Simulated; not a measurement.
# RbAs2Rh2: one candidate structure

Aim: relax RbAs2Rh2 from this start, NaSn2As2 type (R-3m, No. 166), and see where it ends.

Program: an electronic-structure code. Level of theory: DFT PBE, scalar-relativistic, plane waves, PAW. These are calculated values, not measurements.

## (1) The structure to begin with

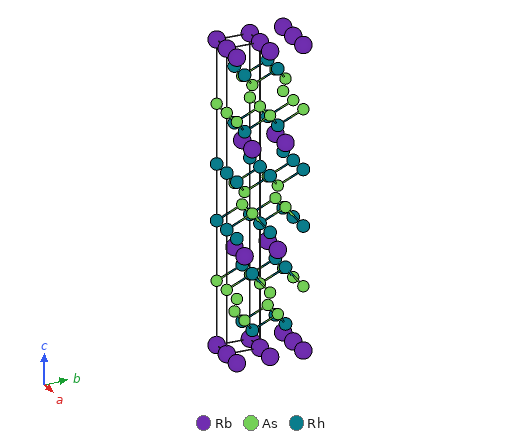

The starting structure, seen slightly off an axis (rubidium purple, arsenic green, rhodium blue). 2×2×1 cells are drawn. Atoms on the faces are drawn again on the opposite ones. The cell drawn here is the conventional one.

As a file:

```xyz
5
Lattice="1.9509 1.1264 8.9546 -1.9509 1.1264 8.9546 0.0000 -2.2527 8.9546" Properties=species:S:1:pos:R:3 pbc="T T T"
Rb    0.0000    0.0000    0.0000
As    0.0000    0.0000    5.6494
As    0.0000    0.0000   21.2143
Rh    0.0000    0.0000   10.9443
Rh    0.0000    0.0000   15.9194
```

## (2) Quick check of gap, pressure and forces

The input, input.yaml:

```yaml
crystal:
  lattice:
    - [1.9509103251, 1.1263586013, 8.9545690921]
    - [-1.9509103251, 1.1263586013, 8.9545690921]
    - [0.0, -2.2527172028, 8.9545690921]
  atoms:
    - { symbol: Rb, position: [0.0, 0.0, 0.0] }
    - { symbol: As, position: [0.2103, 0.2103, 0.2103] }
    - { symbol: As, position: [0.7897, 0.7897, 0.7897] }
    - { symbol: Rh, position: [0.4074, 0.4074, 0.4074] }
    - { symbol: Rh, position: [0.5926, 0.5926, 0.5926] }
basis:
  ecutwfc: 420
kpoints:
  mp_grid: { grid: [6, 6, 6] }
hamiltonian:
  xc: pbe
scf:
  occupations: { method: gaussian, width: 0.1 }
  lower_state_search: "off"
output:
  forces: true
  stress: true
  eigenvalues: true
```

The run is started by

```sh
dft run input.yaml --threads 1 --pin off --max-ram 2560MiB --backend cpu --events-out ev --progress --plain --runs-dir out
```

The log of the run, shortened:

```text
[...]
SCF converged after 9 iterations
Free energy (F): -25783.444203 eV
[...]
E sigma→0 (E₀):  -25783.438561 eV
Entropy (-TS):   -0.011285 eV (-2.257 meV/atom)
Fermi energy:    10.278164 eV
[...]
--- Forces (eV/Å), atoms counted from 1 ---
  atom   1  Rb     0.00000000     0.00000000     0.00000000
  atom   2  As     0.00000000    -0.00000000     1.84027765
  atom   3  As    -0.00000000     0.00000000    -1.84027765
  atom   4  Rh     0.00000000    -0.00000000     2.72619289
  atom   5  Rh     0.00000000     0.00000000    -2.72619289
[...]
--- Stress (GPa, compression-positive) ---
       -9.000812       0.000000       0.000000
        0.000000      -9.000812      -0.000000
        0.000000      -0.000000      -2.665014
  P = ⅓ Tr σ = -6.8889 GPa (-68.889 kbar)
--- Band table (eV; the first three rows and the last of 32) ---
[...]
```

Run time: 5.8 s. Hardware: 1 thread of Intel Xeon Platinum 8488C (Sapphire Rapids), shared host; peak memory 0.59 GiB.

From the probe: pressure -6.9 GPa, largest force 2.73 eV/Å, gap on this mesh none (metal). With stress or forces this large, a rough relaxation on a coarse mesh goes ahead of the careful one.

(Part 1 of 4 ends here.)
